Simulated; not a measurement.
**C₁₁H₁₁NO₃W (triplet): density, localisation and related maps**

```yaml
atoms:
  - { symbol: W, position_ang: [-0.7477, -0.8476, -1.1818] }
  - { symbol: C, position_ang: [0.1196, 0.1961, 0.8944] }
  - { symbol: N, position_ang: [0.9842, 1.2592, 0.9838] }
  - { symbol: C, position_ang: [2.4157, 1.0455, 0.8326] }
  - { symbol: C, position_ang: [0.4788, 2.5980, 0.7246] }
  - { symbol: C, position_ang: [0.5920, -1.1740, 0.7754] }
  - { symbol: C, position_ang: [-0.2907, -2.2761, 1.1740] }
  - { symbol: C, position_ang: [-1.6631, -2.0857, 1.0783] }
  - { symbol: C, position_ang: [-2.1721, -0.7864, 0.7307] }
  - { symbol: C, position_ang: [-1.2954, 0.3793, 0.7432] }
  - { symbol: H, position_ang: [2.7647, 0.2375, 1.5045] }
  - { symbol: H, position_ang: [2.7035, 0.7869, -0.2125] }
  - { symbol: H, position_ang: [2.9487, 1.9709, 1.1195] }
  - { symbol: H, position_ang: [1.2931, 3.3296, 0.8747] }
  - { symbol: H, position_ang: [-0.3406, 2.8581, 1.4244] }
  - { symbol: H, position_ang: [0.0967, 2.7042, -0.3180] }
  - { symbol: H, position_ang: [1.6697, -1.3666, 0.7392] }
  - { symbol: H, position_ang: [0.1401, -3.2655, 1.3777] }
  - { symbol: H, position_ang: [-2.3645, -2.9188, 1.2371] }
  - { symbol: H, position_ang: [-3.2538, -0.6243, 0.6365] }
  - { symbol: H, position_ang: [-1.7417, 1.3796, 0.7358] }
  - { symbol: C, position_ang: [0.5844, 0.1993, -2.1818] }
  - { symbol: O, position_ang: [1.3593, 0.8923, -2.7309] }
  - { symbol: C, position_ang: [-1.9481, 0.1785, -2.4085] }
  - { symbol: O, position_ang: [-2.5860, 0.8569, -3.1192] }
  - { symbol: C, position_ang: [-0.0910, -2.3470, -2.3676] }
  - { symbol: O, position_ang: [0.3442, -3.1800, -3.0663] }
```

Geometry: PBE-D4/def2-SVP; core potentials replace the inner electrons of W.

Computed with UKS PBE0-D4/def2-TZVP.

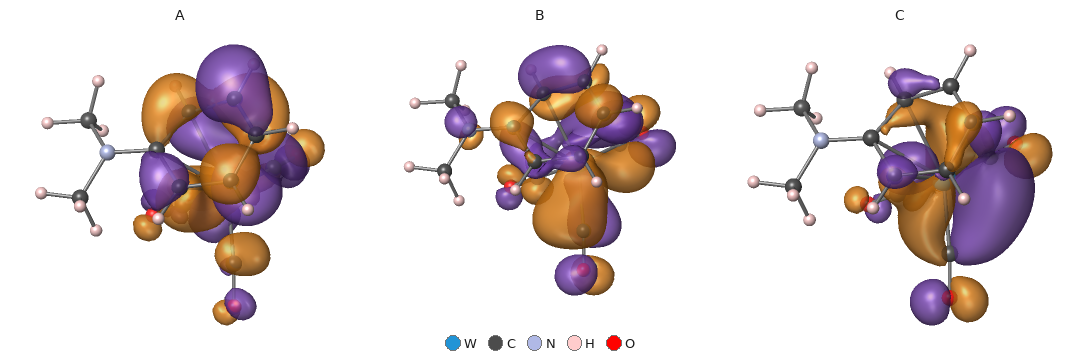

Figure 1. Three frontier orbitals at ±0.08 Å⁻³ᐟ² (orange and purple are the two phases), in no order.

Q: Order the three orbitals by energy and name them. All are α orbitals.

A: C is the HOMO−1 (α) (−6.26 eV). By Hirshfeld shares it lies mainly on W1 (about 50 %), C26 (about 10 %), C24 (about 10 %), O27 (about 5 %) and O25 (about 5 %). A is the HOMO (α) (−3.98 eV). It lies mainly on C7 (about 20 %), W1 (about 15 %), C9 (about 15 %), C6 (about 10 %) and C8 (about 5 %). B is the LUMO (α) (−1.10 eV). Its weight (Hirshfeld) is mainly on C26 (about 20 %), C24 (about 15 %), W1 (about 10 %), O27 (about 10 %) and O25 (about 5 %).

Q: What is the gap between the highest occupied and lowest empty α orbitals?

A: 2.88 eV between the orbital energies.

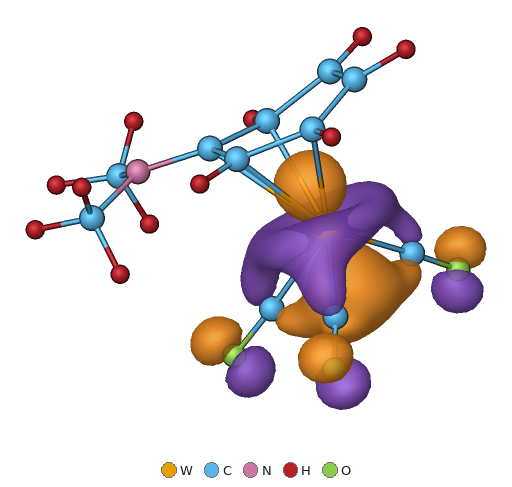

Figure 2. One frontier orbital at ±0.15 Å⁻³ᐟ² (orange and purple are the two phases), seen at a tilt.

Q: Which orbital is it: HOMO (β) or LUMO (β)?

A: The HOMO (β), at −6.07 eV. It lies mainly on W1 (about 45 %), C24 (about 10 %), C22 (about 10 %), C26 (about 10 %), O25 (about 5 %) and O23 (about 5 %).

Cost: the PBE0-D4/def2-TZVP single point behind this (27 atoms in its input) took 5.5 s on one NVIDIA H100 GPU, with 2 threads of AMD EPYC 7R13. Command: `dft run in.yaml --threads 2 --pin off --events-out ev --progress --plain --max-ram 22528MiB --backend cuda --devices 0, --max-vram 18GiB`. The host and GPU were shared, and the program was a development build.
